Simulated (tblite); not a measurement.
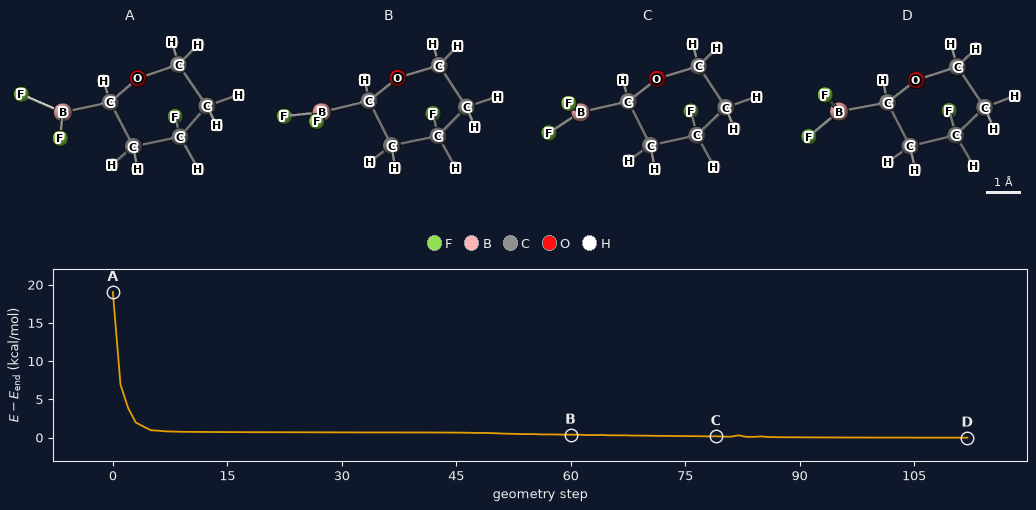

Frames of a relaxation of C$_{5}$H$_{8}$BF$_{3}$O, marked on the history of the run. The picture is a ball-and-stick view, seen at a tilt.

Method: GFN2-xTB geometry optimisation, gas phase in tblite. 

Describe the path.

Answer. Over 112 geometry steps the energy falls by 19.1 kcal/mol. The largest move after the best rigid fit is that of an F atom, 1.34 Å. By element the largest moves are F 1.34 Å, H 0.24 Å, C 0.12 Å, O 0.09 Å, B 0.05 Å. Some distances before and after: B–F 1.455 → 1.308 Å, C–H 1.117 → 1.090 Å, C–O 1.432 → 1.418 Å, C–C 1.532 → 1.546 Å. Bond angles that change, for instance: C–C–H 110.9° → 106.3°, F–B–F 118.8° → 114.4°, F–B–C 120.6° → 124.7°. Among other motions, torsion angles change about B–C by about 70°. The run took 1.3 s on 1 thread of Arm Neoverse N1, with other jobs on the host. From step 0 to 60: an F atom moves most (0.67 Å), energy −18.7 kcal/mol. From step 60 to 79: an F atom moves most (0.57 Å), energy −0.20 kcal/mol. From step 79 to 112: an F atom moves most (0.27 Å), energy −0.19 kcal/mol.

| step | E − E(0), kcal/mol |
| --- | --- |
| 0 | 0.00 |
| 1 | -12.10 |
| 2 | -15.17 |
| 3 | -17.06 |
| 4 | -17.59 |
| 5 | -18.08 |
| 6 | -18.14 |
| 7 | -18.23 |
| 8 | -18.25 |
| 9 | -18.28 |
| 10 | -18.29 |
| 15 | -18.32 |
| 21 | -18.34 |
| 26 | -18.35 |
| 31 | -18.36 |
| 37 | -18.37 |
| 42 | -18.37 |
| 48 | -18.44 |
| 53 | -18.57 |
| 58 | -18.63 |
| 64 | -18.70 |
| 69 | -18.78 |
| 74 | -18.84 |
| 80 | -18.91 |
| 85 | -18.89 |
| 91 | -19.01 |
| 96 | -19.03 |
| 101 | -19.04 |
| 107 | -19.05 |
| 112 | -19.05 |
